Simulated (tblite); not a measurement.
**Frequency calculation of C₄H₄P (charge −1)**

System: C₄H₄P, charge −1, SMILES C#C[P-]C=C.
Method: GFN2-xTB, R-SCC (tblite 0.8.0).

The geometry was optimised with GFN2-xTB.

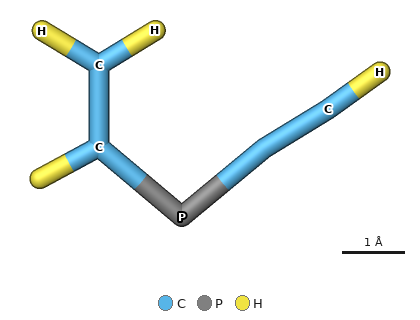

**Figure 1.** The structure as given in the input (stick view, seen on its broad side). Bond lengths as drawn: C–C 1.21 to 1.34 Å, C–H 1.05 to 1.09 Å and C–P 1.74 to 1.77 Å.

Summary:

| quantity | value |
| --- | --- |
| outcome | converged |
| total energy | −13.188199 hartree |
| basis functions | 29 |
| largest force | 0.001 eV/Å |
| HOMO | −3.26 eV |
| LUMO | −0.56 eV |
| zero-point energy | 0.058377 hartree |
| wavenumbers, lowest and highest | 116 and 3312 cm⁻¹ |
| hardware | 1 thread of Intel Xeon @ 2.50GHz (Skylake/Cascade Lake), 189 GiB of memory available, shared host |
| wall time | 1 s |
| peak memory | 0.067 GiB |

The input (calc.py):
```python
import json
import numpy as np
from tblite.interface import Calculator
from tblite.interface import symbols_to_numbers
from ase.data import atomic_masses

symbols = list(map(str, np.loadtxt("geom.xyz", skiprows=2, usecols=0, dtype=str, ndmin=1)))
numbers = np.array(symbols_to_numbers(symbols))
positions = np.loadtxt("geom.xyz", skiprows=2, usecols=(1, 2, 3), ndmin=2) / 0.5291772

calc = Calculator("GFN2-xTB", numbers, positions, charge=-1, uhf=0)
calc.set("verbosity", 0)
calc.set("accuracy", 0.01)
result = calc.singlepoint()
h = 0.005  # bohr
n = positions.size
H, D = np.zeros((n, n)), np.zeros((n, 3))
for a in range(n):
    g, d = [], []
    for sign in (1, -1):
        x = positions.ravel().copy()
        x[a] += sign * h
        calc.update(x.reshape(-1, 3))
        y = calc.singlepoint()
        g.append(y.get('gradient').ravel())
        d.append(y.get('dipole'))
    H[a], D[a] = (g[0] - g[1]) / (2 * h), (d[0] - d[1]) / (2 * h)
mass = np.repeat(atomic_masses[numbers], 3)
H = (H + H.T) / 2 / np.sqrt(np.outer(mass, mass))
# project out translations and rotations
com = positions - atomic_masses[numbers] @ positions / atomic_masses[numbers].sum()
T = [np.tile(v, len(numbers)) for v in np.eye(3)] + [np.cross(com, v).ravel() for v in np.eye(3)]
U, sv, _ = np.linalg.svd((np.array(T) * np.sqrt(mass)).T)
Q = U[:, (sv > 1e-3 * sv.max()).sum():]
w, V = np.linalg.eigh(Q.T @ H @ Q)
freq = np.sign(w) * np.sqrt(np.abs(w)) * 5140.487
inten = (((Q @ V).T / np.sqrt(mass)) @ D) ** 2
inten = inten.sum(axis=1) * 974.88
print(f"E = {result.get('energy'):.8f} Eh, max gradient {np.abs(result.get('gradient')).max():.2e} Eh/bohr")
print("mode   frequency/cm^-1   IR/(km/mol)")
for i, (v, s) in enumerate(zip(freq, inten), 1):
    print(f"{i:4d} {v:14.2f} {s:14.3f}")
zpe = freq[freq > 0].sum() / 2 / 219474.63
print(f"imaginary modes: {(freq < -10).sum()}, zero-point energy {zpe:.6f} Eh = {zpe * 2625.4996:.4f} kJ/mol")
out = {k: np.asarray(result.get(k)).tolist() for k in ("energy", "gradient", "charges", "dipole", "orbital-energies", "orbital-occupations")}
out.update(symbols=symbols, positions=(positions * 0.529177210903).tolist(), frequencies=freq.tolist(), intensities=inten.tolist(), zpe=zpe)
json.dump(out, open("results.json", "w"))
```

File geom.xyz:
```
9

C      1.453496     1.589141     1.178193
C      1.330891     0.720639     0.345130
P      1.399393    -0.501401    -0.894236
C     -0.296994    -1.002690    -0.917733
C     -1.340851    -0.571737    -0.193577
H      1.483838     2.338520     1.917721
H     -0.464956    -1.788857    -1.655632
H     -2.333018    -0.985813    -0.328257
H     -1.231800     0.202187     0.548401
```

Launched with:
```bash
python calc.py
```

The program's output:
```
E = -13.18819937 Eh, max gradient 1.55e-05 Eh/bohr
mode   frequency/cm^-1   IR/(km/mol)
   1         115.54          0.482
   2         145.16          0.014
   3         229.78         12.692
   4         279.47          1.756
   5         430.60          0.145
   6         466.00          8.017
   7         525.42          2.454
   8         600.60         11.840
   9         693.85          1.163
  10         701.62         21.725
  11         743.17         17.193
  12         962.01          2.409
  13        1014.95          6.203
  14        1279.68          7.754
  15        1395.99         94.584
  16        1578.83        145.978
  17        2125.89        104.112
  18        2931.78        108.476
  19        2999.74        216.132
  20        3091.98         60.530
  21        3312.39         45.985
imaginary modes: 0, zero-point energy 0.058377 Eh = 153.2684 kJ/mol
```

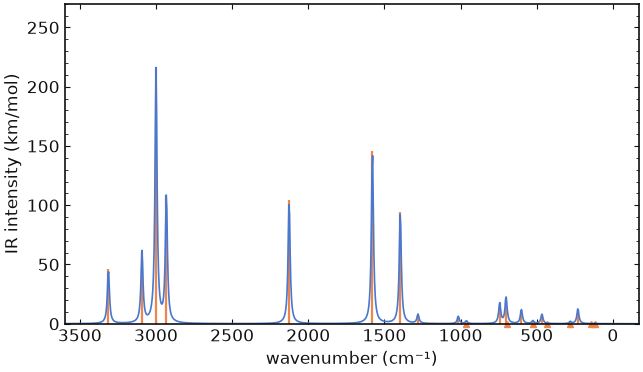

**Figure 2.** Harmonic infrared spectrum, unscaled: sticks (degenerate modes added up, dark ones marked on the axis) with a Lorentzian envelope of 16 cm⁻¹ full width, scaled to the tallest stick. 21 modes from 116 to 3312 cm⁻¹, none imaginary. The strongest line is at 3000 cm⁻¹ (216 km/mol).

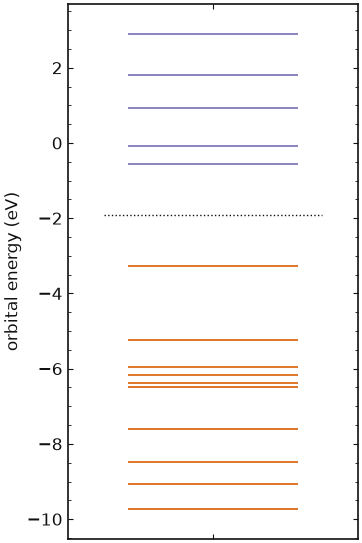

**Figure 3.** Orbital energies near the frontier; the dotted line parts filled from empty levels, and levels within 0.02 eV of each other stand side by side. Highest filled −3.26 eV, lowest empty −0.56 eV, 2.70 eV apart.

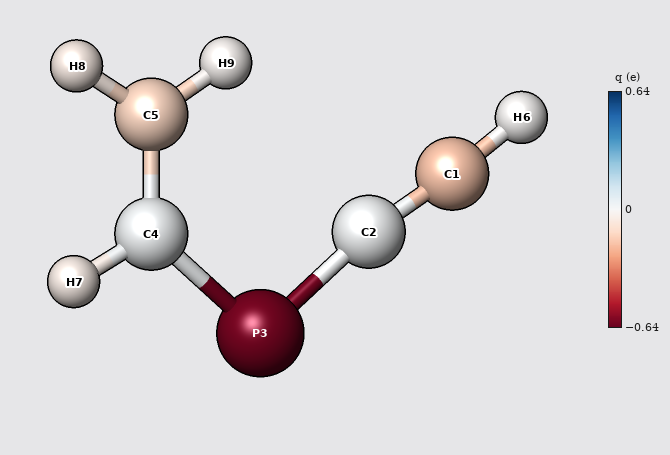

**Figure 4.** Mulliken charges, as the colour of each atom (ball-and-stick view, seen at a tilt; atoms are numbered from 1 in the order of the input). By element: C −0.18 to +0.02, P −0.61 and H −0.05 to −0.01 e.
